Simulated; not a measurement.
**Single-point calculation, with input and output: CH$_{3}$Cl$_{2}$Si (charge −1)**

System: CH$_{3}$Cl$_{2}$Si, charge −1.
Method: PBE0/def2-SVP, RKS, dispersion D4.

The geometry was optimised with B3LYP/def2-SVP.

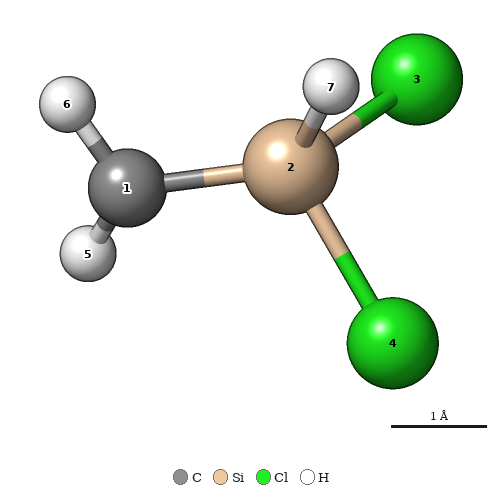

The structure as given in the input (ball-and-stick view, seen at a tilt; atoms are numbered from 1 in the order of the input).

### Key numbers

```json
{"quantity": "outcome", "value": "converged"}
{"quantity": "total energy", "value": "−1249.028480 hartree"}
{"quantity": "SCF energy", "value": "−1249.021692 hartree"}
{"quantity": "dispersion energy", "value": "−0.006788 hartree"}
{"quantity": "basis functions", "value": "83"}
{"quantity": "SCF solution under orbital rotations", "value": "stable"}
{"quantity": "hardware", "value": "1 thread of Intel Xeon @ 2.90GHz (Ice Lake), 32 GiB of memory available, shared host"}
{"quantity": "wall time", "value": "2.1 s"}
{"quantity": "peak memory", "value": "0.17 GiB"}
```

### Input
```yaml
crystal:
  periodic: [false, false, false]
  atoms:
    - {symbol: C, position_ang: [-0.816280, 0.852570, 0.347084]}
    - {symbol: Si, position_ang: [0.358229, -0.391950, 0.031163]}
    - {symbol: Cl, position_ang: [1.818588, -0.375682, -1.664733]}
    - {symbol: Cl, position_ang: [-0.537250, -2.301206, -0.414271]}
    - {symbol: H, position_ang: [-1.646491, 1.041079, -0.346606]}
    - {symbol: H, position_ang: [-0.451295, 1.753022, 0.864504]}
    - {symbol: H, position_ang: [1.335900, -0.645832, 1.136960]}
basis:
  gaussian:
    orbitals: def2-SVP
total_charge: -1
hamiltonian:
  xc: {name: PBE0}
  dispersion: d4
```

Run as:
```bash
dft run input.yaml --threads 1 --pin off --max-ram 3480MiB --events-out events.jsonl --progress --plain --runs-dir runs
```

### Output
```
Functional definition: PBE0
  name "PBE0"
  parameter a = 0.25
  parameter kappa = 0.804
  parameter beta = 0.06672455060314922
  exchange = (1 - a)*pbe_x(kappa = kappa, mu = beta*pi^2/3) + a*exact_x
  correlation = pbe_c(beta = beta)
789 factors; integrals over basis functions are off by at most 1.1e-3 eV
mean field evaluation 1: about -33982.5082 eV, gradient 4.3e1 eV
mean field evaluation 2: about -33971.2588 eV, gradient 7.0e1 eV
mean field evaluation 4: about -33987.5440 eV, gradient 2.2e0 eV
mean field evaluation 8: about -33987.6116 eV, gradient 1.4e-1 eV
mean field evaluation 16: about -33987.6117 eV, gradient 3.1e-5 eV
mean field -33987.61166655 eV, -1249.0216911152 hartree, gradient 3.1e-5 eV, S^2 0.000000; 0 other end points of the search recorded, 0 dependent functions left out
reference -33987.61168791 eV, -1249.0216919002 hartree; 29, 29 occupied and 54, 54 virtual orbitals, 789 factors
Total energy: -33987.79638961 eV, -1249.0284795624 hartree
```
